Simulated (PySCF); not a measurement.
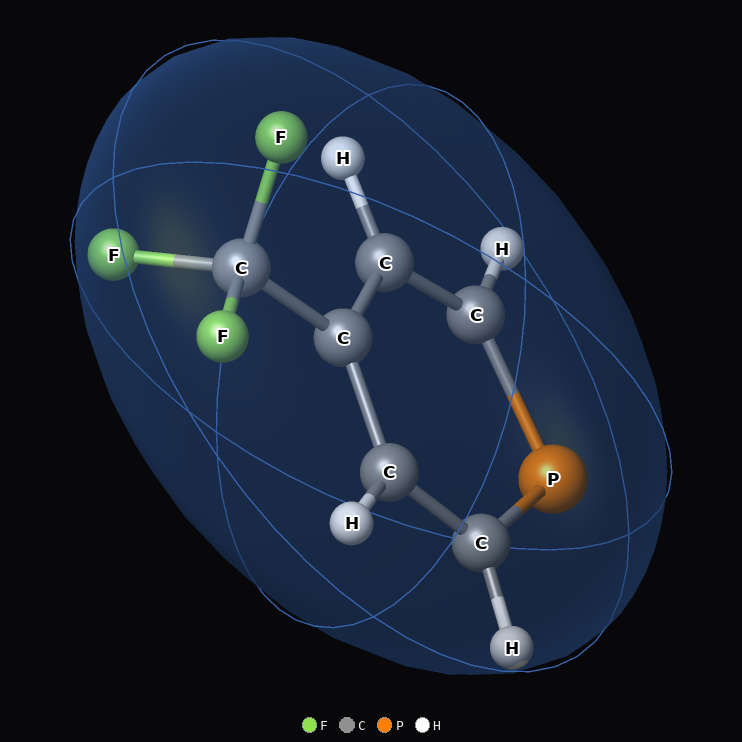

The ellipsoid shows the static dipole polarisability: its half-axes are proportional to the principal values. The computed structure is the end point of a GFN2-xTB optimisation. No frequency run is at hand to confirm it as a minimum. Computed with PBE0/def2-SVPD (PySCF 2.14.0).

> How large and how anisotropic is the polarisability?

Principal values 61.3, 97.7, 122.8 bohr³; mean 93.9 bohr³ (13.92 Å³); anisotropy 53.5 bohr³, so the longest axis is 2.00 times the shortest.

The geometry is semi-empirical. Around P such bond lengths and angles can be off by a tenth of an ångström or more and by several degrees, and values that hang on the shape move with them.

Cost: the TDDFT PBE0/def2-SVPD run behind this (14 atoms in its input) took 40 s of wall time on one thread (processor not recorded).
